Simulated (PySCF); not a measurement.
## Electronic structure of CH6AlNO2 (SMILES C[NH][Al]([OH])[OH]) in real space

```xyz
11

O     1.0575    2.2542    0.9479
Al    0.3480    0.7228    0.7328
O    -0.0630   -0.1994    2.0982
N     0.0001    0.0055   -0.8455
C    -0.6037   -1.2858   -1.0809
H     1.3334    2.8632    0.2639
H     0.0753    0.0839    3.0018
H     0.2154    0.4969   -1.7058
H    -1.5655   -1.2199   -1.6245
H     0.0494   -1.9686   -1.6571
H    -0.8143   -1.7813   -0.1208
```

Geometry: PBE0-D3(BJ)/def2-SVP.

Theory: PBE0/pcSseg-2, SCF density, gas phase, non-relativistic (PySCF 2.14.0).

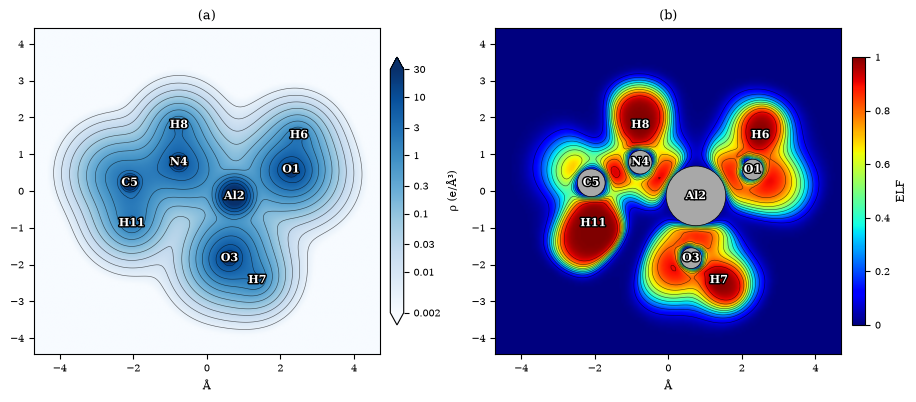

Figure 1. (a) total electron density; (b) electron localisation function on the plane of atoms Al2, N4 and H8. Grey discs cover the atomic cores in the ELF map.

> What do the fields say about this system?

The plane passes through O, Al, N, C and H nuclei. C–N (1.44 Å): ρ at the midpoint is about 1.9 e/Å³; the ELF peaks at about 0.90 between the atoms, as expected for a covalent bond. Al–O (1.70 Å): the density is about 0.93 e/Å³ at the midpoint; the ELF peaks at about 0.85 in the valence shell of O, 0.6 Å from its nucleus, and is about 0.50 at the midpoint. Al–N (1.77 Å): ρ is about 0.89 e/Å³ halfway; the ELF peaks at about 0.90 between the atoms: a polar covalent bond. O–H (0.96 Å): ρ at the midpoint is about 3.8 e/Å³; the ELF climbs to about 1 towards the hydrogen, as it does in any bond to H; a covalent bond by its length. N–H (1.01 Å): ρ at the midpoint is about 2.8 e/Å³; the ELF climbs to about 1 towards the hydrogen: an ordinary covalent bond to hydrogen. The ELF also peaks beside O3 and O1, away from the bonds: lone-pair regions.

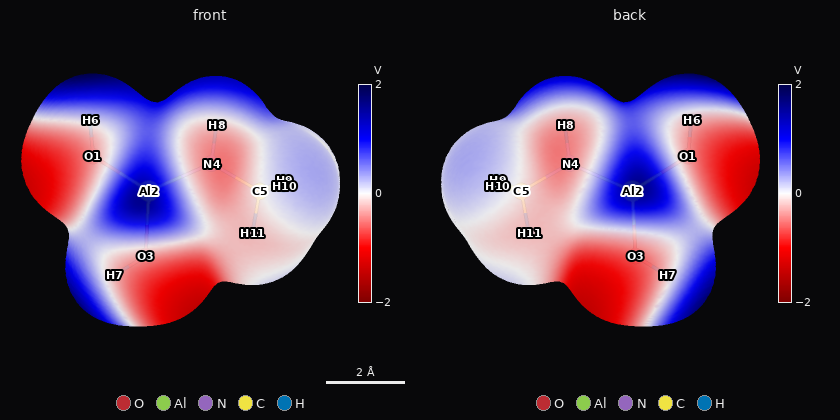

Figure 2. The electrostatic potential painted on the density surface at 0.001 e/bohr³, seen from the front and from behind; the colour scale runs from red (negative) to blue (positive).

> Which sites attract a positive test charge, and which a negative one?

A positive charge is drawn to the negative regions and a negative charge to the positive ones. The most negative region (about −1.3 V) lies over O3, the most positive (about +1.9 V) over H6. O3 is a likely acceptor of a hydrogen bond.

The PBE0/pcSseg-2 NMR shielding run behind this (11 atoms in its input) took 35 s of wall time on one thread of Arm Neoverse V1, with a peak memory of 1.1 GiB. The host was shared with other jobs.
